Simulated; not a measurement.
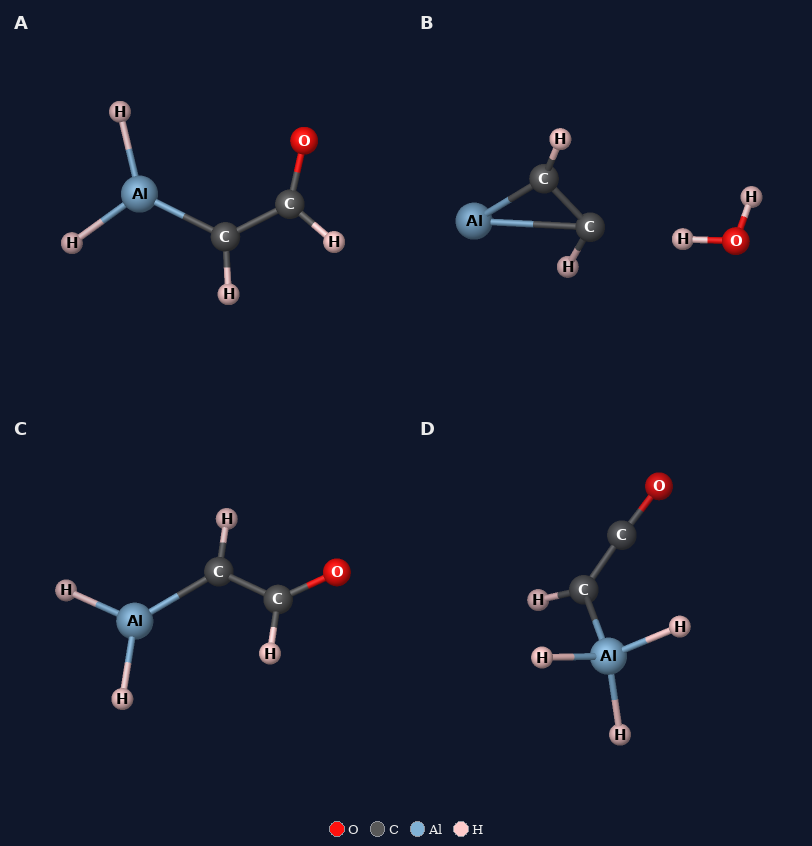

4 stationary structures of one formula. The species has charge −1 and is a spin singlet. Geometries: PBE0-D4/def2-TZVPD. Electronic energies: B3LYP-D4/def2-TZVPPD, without zero-point energy. No frequency run is at hand to confirm each as a minimum. Each is one conformer, not always the lowest.

Question: Rank them by energy, lowest first.

Answer: D is lowest; C lies 0.339 eV above it (Cs), A lies 0.453 eV above it (Cs), B lies 2.211 eV above it (C1).

Time and hardware: 4 timed runs behind this (B3LYP-D4/def2-TZVPPD; inputs of 8 atoms) needed 3.4 to 3.6 s of wall time each, on 2 threads of Arm Neoverse V2. The hosts were shared with other jobs. The program was a development build.
